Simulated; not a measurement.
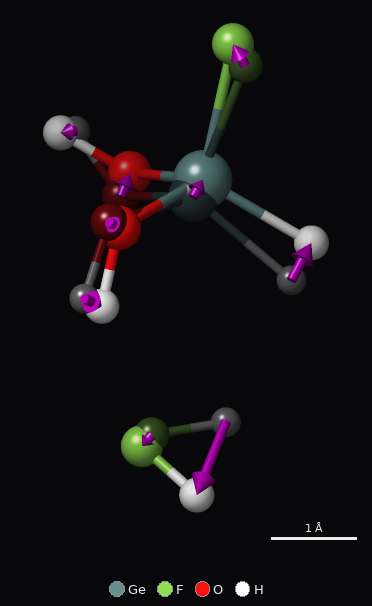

A relaxation of GeH$_{4}$O$_{2}$F$_{2}$. The starting structure is drawn faded, the final one solid; purple arrows show the displacements, at their true length. The two geometries are superimposed by the best rigid fit.

The picture is a ball-and-stick view, seen from a free direction.

The run was meant to prepare an end point of a later path (reaction) calculation, from a guessed geometry; whether the relaxed structure still is that end point isn't judged here.

Theory: RKS BHLYP/def2-SVP. Settings: no spin polarisation; force threshold 0.03 eV/Å; at most 50 steps.

**Which element moves most?**

Hydrogen: up to 1.06 Å, against 0.30 Å for oxygen.

**What happened in the run?**

The largest move after the best rigid fit is that of an H atom, 1.06 Å. Largest moves by element: H 1.06 Å, O 0.30 Å, F 0.30 Å, Ge 0.25 Å. Near-neighbour distances that change, for instance: Ge–H 1.540 → 1.514 Å, F–Ge 1.715 → 1.720 Å. Among the angles between lasting bonds that change: O–Ge–H 113.5° → 116.1°, O–Ge–O 114.6° → 112.5°, F–Ge–O 109.8° → 107.7°. After 23 accepted moves (28 points after the start) the energy has fallen by 2.44 kcal/mol. Largest force component: 0.39 eV/Å at the start, 0.013 eV/Å at the end. The line search rejected the trial steps at points 2, 7, 10, 18, 19 of the run, counted from 0. The forces were under the threshold at step 11 (counted from 0), but the run went on from there.

Time and hardware: the BHLYP/def2-SVP relaxation behind this (9 atoms in its input) needed 30 s of wall time on 4 threads of Intel Xeon 6975P-C (Granite Rapids), with a peak memory of 0.27 GiB. Command: `dft run input.yaml --threads 4 --pin off --max-ram 5120MiB --backend cpu --events-out ev --progress --plain --runs-dir out`. The host was shared, so the time is rough. The program was a development build.
